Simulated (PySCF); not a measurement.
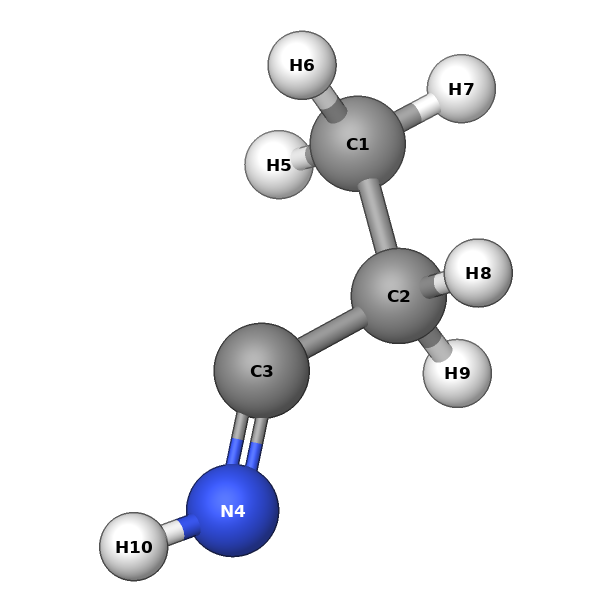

State: neutral, doublet. Computed geometry: GFN2-xTB optimisation. No frequency run is at hand to confirm it as a minimum. Method: UKS B3LYP, pcH-1 on C H N, non-relativistic (PySCF 2.14.0). Fermi-contact and spin-dipolar terms alone, no spin-orbit part.

Question. Which nucleus has the largest dipolar (anisotropic) hyperfine coupling?

Answer. 13C at C3: principal values −60.9, −54.7, 115.6 MHz.

List the isotropic and dipolar parts for the nuclei with the largest dipolar parts, one of each equivalent set.

```
atom  isotope  a_iso (MHz)   dipolar part (MHz)
  C3      13C        227.4  −60.9, −54.7, 115.6
  N4      14N          8.0   −16.5, −12.7, 29.2
 H10       1H        139.7    −16.5, −9.2, 25.8
  C2      13C         93.6     −9.1, −7.8, 17.0
  H8       1H         −3.7     −7.1, −4.7, 11.8
  H9       1H         61.9      −6.6, −1.8, 8.5
  H6       1H         −1.0      −4.1, −2.7, 6.8
  H5       1H         −0.6      −3.2, −2.5, 5.7
```

Timing: the PySCF run behind this (10 atoms in its input) took 12 s (wall time) on one thread (processor not recorded).
